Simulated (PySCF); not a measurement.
Excited-state calculation, with input and output: C$_{3}$H$_{10}$N$_{2}$Si

System: C$_{3}$H$_{10}$N$_{2}$Si.
Method: TDDFT BLYP/aug-cc-pVDZ, vertical, gas phase, core orbitals frozen in the response (PySCF 2.14.0).

Some settings of this run were made unusual or wrong on purpose. The geometry comes from this level: GFN2-xTB, altered.

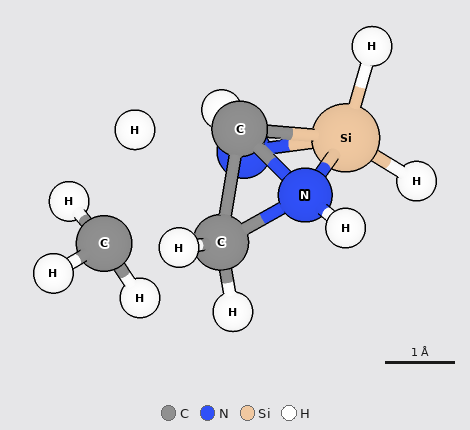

*The input geometry (ball-and-stick view, seen at a tilt). Sticks are drawn by distance; a stretched bond gets none, so the picture shows separate pieces.*

Bond lengths as drawn: C–C 1.71 Å, C–H 1.09 to 1.10 Å, C–N 1.45 to 1.48 Å, C–Si 1.76 Å, H–N 1.01 Å, H–Si 1.47 Å and N–Si 1.72 Å.

### The input
```
{"job": {"kind": "uv", "xc": "BLYP", "basis": "aug-cc-pVDZ", "nstates": 3, "ntriplets": 0, "tda": false, "scf": {"max_cycle": 90}}, "charge": 0, "multiplicity": 1}
C     -2.038797     0.042973     0.028415
C      0.861105    -0.289493     0.911767
C      0.175313    -1.107824    -0.420121
N      1.576361    -0.777624    -0.283030
Si     1.804443     0.900926     0.024906
N      0.135206     1.127448     0.362406
H     -2.549340    -0.917065     0.042340
H     -2.072612     0.449666    -0.979684
H     -2.562007     0.724808     0.695473
H     -0.570623    -0.497980     1.506564
H     -0.171533    -1.000767    -1.457822
H     -0.004914    -2.140842    -0.104161
H      2.179644    -1.323126    -0.875147
H      2.766960     1.006165     1.124960
H      2.141943     1.785905    -1.094914
H     -0.228796     1.859541     0.948314
```

The first line tells a small driver script what to run in PySCF; the rest is the geometry in Å.

Hardware: 1 CPU thread, shared host.

Run as:
```bash
OMP_NUM_THREADS=1 python <driver script> task.json out
```

### Log
```
final grid: 121256 points
cycle   1  E = -518.4644294352  dE =  1.130e+00  |g| = 9.254e-01  |ddm| = 1.214e+01
cycle   2  E = -513.3431408984  dE =  5.121e+00  |g| = 3.554e+00  |ddm| = 9.279e+00
cycle   3  E = -518.4709998196  dE = -5.128e+00  |g| = 7.822e-01  |ddm| = 7.996e+00
cycle   4  E = -518.5816984224  dE = -1.107e-01  |g| = 6.425e-01  |ddm| = 4.145e+00
cycle   5  E = -518.7298160859  dE = -1.481e-01  |g| = 1.998e-01  |ddm| = 2.604e+00
cycle   6  E = -518.7163207403  dE =  1.350e-02  |g| = 2.747e-01  |ddm| = 1.579e+00
cycle   7  E = -518.7408139932  dE = -2.449e-02  |g| = 4.401e-02  |ddm| = 1.166e+00
cycle   8  E = -518.7413132574  dE = -4.993e-04  |g| = 3.255e-02  |ddm| = 2.214e-01
cycle   9  E = -518.7412077202  dE =  1.055e-04  |g| = 2.964e-02  |ddm| = 1.790e-01
cycle  10  E = -518.7416094988  dE = -4.018e-04  |g| = 6.957e-03  |ddm| = 1.350e-01
cycle  11  E = -518.7416119646  dE = -2.466e-06  |g| = 6.124e-03  |ddm| = 1.486e-02
cycle  12  E = -518.7416237178  dE = -1.175e-05  |g| = 2.721e-03  |ddm| = 1.290e-02
cycle  13  E = -518.7416265348  dE = -2.817e-06  |g| = 1.032e-03  |ddm| = 7.835e-03
cycle  14  E = -518.7416270417  dE = -5.068e-07  |g| = 2.808e-04  |ddm| = 7.734e-03
cycle  15  E = -518.7416270790  dE = -3.731e-08  |g| = 5.285e-05  |ddm| = 1.736e-03
cycle  16  E = -518.7416270799  dE = -8.977e-10  |g| = 1.492e-05  |ddm| = 1.798e-04
converged SCF energy = -518.7416270799

Static polarisability (au): isotropic 125.212, principal 93.364 100.569 181.702

Singlet excitations
state   eV       nm        f      main configurations
  1   0.6250   1983.7   0.00304   H->L 0.98
  2   2.2148    559.8   0.00179   H-1->L 0.96
  3   2.2903    541.3   0.05053   H->L+1 0.95
```

### Outcome

- outcome: converged
- total energy: −518.741627 hartree
- HOMO: −3.65 eV
- LUMO: −3.36 eV
- dipole moment: 3.71 D
- mean polarisability: 125.21 a.u.
- lowest excitation: 0.62 eV
- wall time: 53 s
- peak memory: 0.65 GiB

### What went wrong

Some settings of this run were drawn to be unusual or wrong. It converged; results that depend on the unusual settings are not reference values.

Hardware: one thread of Arm Neoverse V1. The machine was shared with other jobs.
